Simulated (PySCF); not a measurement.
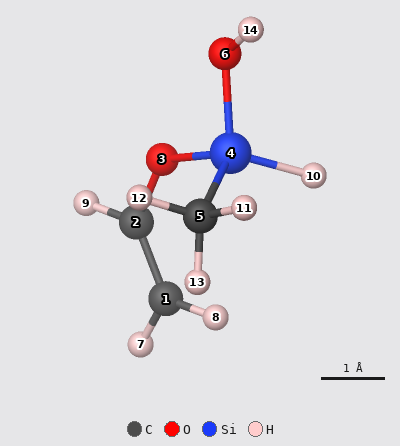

**Figure 1.** The structure as given in the input (ball-and-stick view, seen at an oblique angle; atoms are numbered from 1 in the order of the input).

## C3H8O2Si: excited-state calculation

- system: C3H8O2Si
- method: TDA PBE0/6-311+G(2d,p), vertical, gas phase, core orbitals frozen in the response (PySCF 2.14.0)

The geometry comes from this level: GFN2-xTB. It belongs to a series of runs on one base structure; here: PBE0/6-311+G(2d,p); 6 states, TDA.

## Input file
```
{"job": {"kind": "uv", "xc": "PBE0", "basis": "6-311+G(2d,p)", "nstates": 6, "ntriplets": 0, "tda": true}, "charge": 0, "multiplicity": 1}
C      2.287124     0.424617     0.065818
C      1.722605    -0.601656     0.677429
O      0.487637    -1.076141     0.472968
Si    -0.747581    -0.586106    -0.464106
C     -1.446492     1.097075     0.074063
O     -1.771693    -1.807600    -0.157172
H      3.290669     0.721849     0.303115
H      1.765020     0.987130    -0.686926
H      2.249513    -1.173405     1.434055
H     -0.376369    -0.574630    -1.880396
H     -2.314924     1.379869    -0.513870
H     -1.751685     1.073251     1.117765
H     -0.715116     1.892709    -0.028247
H     -2.679385    -1.757434    -0.436663
```

The first line tells a small driver script what to run in PySCF; the rest is the geometry in Å.

Hardware: 1 CPU thread, shared host.

Command:
```bash
OMP_NUM_THREADS=1 python <driver script> task.json out
```

## Log
```
coarse grid: 12016 points
cycle   1  E = -558.6283585397  dE =  7.768e-01  |g| = 9.653e-01  |ddm| = 3.171e+00
cycle   2  E = -558.4064992304  dE =  2.219e-01  |g| = 1.459e+00  |ddm| = 2.059e+00
cycle   3  E = -558.7924461415  dE = -3.859e-01  |g| = 1.641e-01  |ddm| = 1.456e+00
cycle   4  E = -558.7975026313  dE = -5.056e-03  |g| = 6.359e-02  |ddm| = 1.614e-01
cycle   5  E = -558.7983687392  dE = -8.661e-04  |g| = 2.453e-02  |ddm| = 5.428e-02
cycle   6  E = -558.7985008737  dE = -1.321e-04  |g| = 4.803e-03  |ddm| = 1.824e-02
cycle   7  E = -558.7985053386  dE = -4.465e-06  |g| = 1.296e-03  |ddm| = 4.244e-03
final grid: 110944 points
cycle   8  E = -558.8061735122  dE = -4.837e-05  |g| = 1.021e-02  |ddm| = 4.749e-02
cycle   9  E = -558.8061487516  dE =  2.476e-05  |g| = 1.511e-02  |ddm| = 1.659e-02
cycle  10  E = -558.8061925340  dE = -4.378e-05  |g| = 1.705e-03  |ddm| = 1.119e-02
cycle  11  E = -558.8061931408  dE = -6.068e-07  |g| = 4.110e-04  |ddm| = 1.446e-03
cycle  12  E = -558.8061931721  dE = -3.129e-08  |g| = 1.851e-04  |ddm| = 3.810e-04
cycle  13  E = -558.8061931793  dE = -7.192e-09  |g| = 2.755e-05  |ddm| = 1.313e-04
cycle  14  E = -558.8061931795  dE = -1.558e-10  |g| = 8.568e-06  |ddm| = 3.207e-05
```

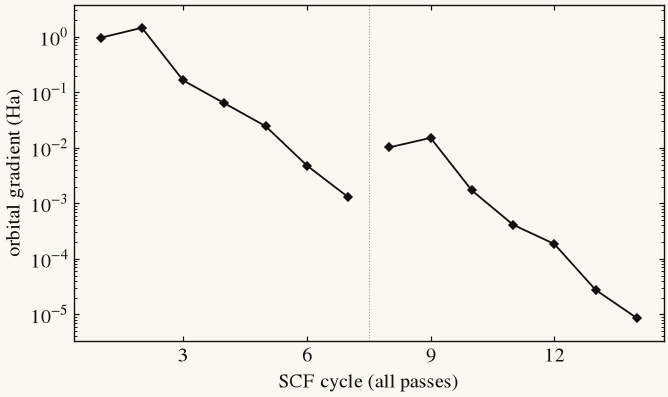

**Figure 2.** Convergence of the self-consistent field: orbital gradient against the SCF cycle. The dotted line marks the change from a coarse to the final integration grid. The first 7 cycles use a coarse grid, the final grid takes over at cycle 8, and the field converges after 14 cycles in all.

```
converged SCF energy = -558.8061931795

Static polarisability (au): isotropic 67.066, principal 58.054 65.477 77.666

Singlet excitations
state   eV       nm        f      main configurations
  1   6.0729    204.2   0.00908   H->L 0.97
  2   6.2612    198.0   0.02171   H->L+1 0.61, H->L+2 0.31
  3   6.5524    189.2   0.03320   H->L+3 0.65, H->L+1 0.20, H->L+2 0.10
  4   6.8516    181.0   0.06070   H->L+4 0.69, H->L+2 0.14
  5   7.0505    175.9   0.06269   H->L+5 0.55, H->L+2 0.13, H->L+4 0.12
  6   7.2286    171.5   0.02783   H-1->L 0.80, H->L+5 0.09
```

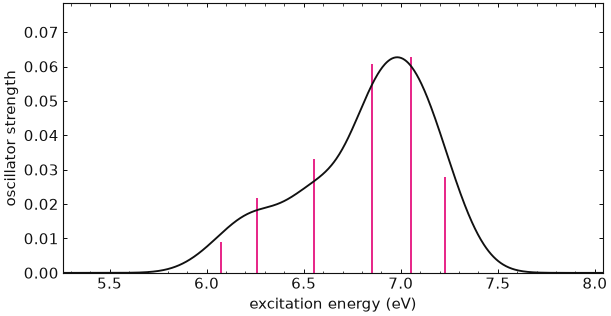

**Figure 3.** Computed excitations as sticks (degenerate states added up, dark ones marked on the axis), with a Gaussian envelope of 0.35 eV full width at half maximum, scaled to the tallest. Of the 6 states the lowest lies at 6.07 eV (f = 0.009); the strongest line is at 7.05 eV, or 176 nm (f = 0.063).

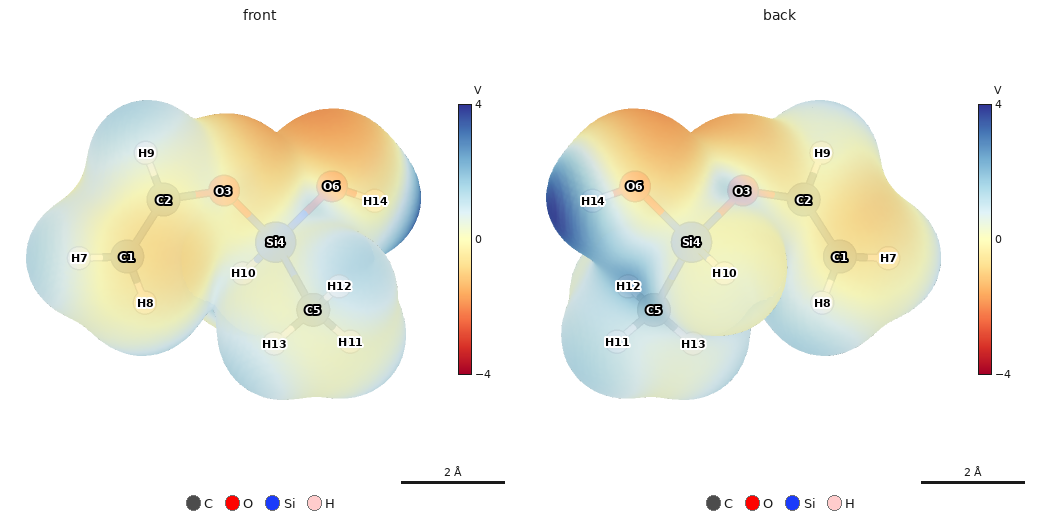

**Figure 4.** The electrostatic potential painted on the density surface at 0.004 e/bohr³, seen at a tilt and from behind; the colour scale runs from red (negative) to blue (positive). A positive charge is drawn to the negative regions and a negative charge to the positive ones. Its dipole moment is 2.05 D.

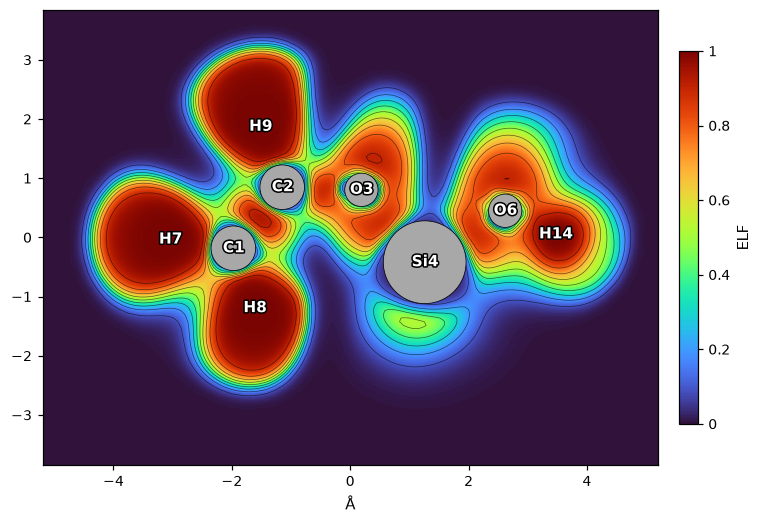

**Figure 5.** Electron localisation function on the plane of atoms O3, C2 and H9. Grey discs, where drawn, cover atomic cores. C–C (1.32 Å): the ELF peaks at about 0.95 between the atoms (a multiple bond by its length, whose ELF region spreads away from the axis). Si–O (1.62 Å): the ELF peaks at about 0.90 between the atoms (a polar covalent bond). C–H (1.07 Å): the ELF climbs to about 1 towards the hydrogen; a covalent bond by its length.

## Results in brief

- outcome: converged
- total energy: −558.806193 hartree
- HOMO: −6.92 eV
- LUMO: −0.07 eV
- dipole moment: 2.05 D
- mean polarisability: 67.07 a.u.
- lowest excitation: 6.07 eV
- wall time: 25 s
- peak memory: 0.83 GiB

Settings chosen away from the usual ones: PBE0/6-311+G(2d,p); 6 states, TDA.

Hardware used: one thread of Arm Neoverse V1. The machine was shared with other jobs.
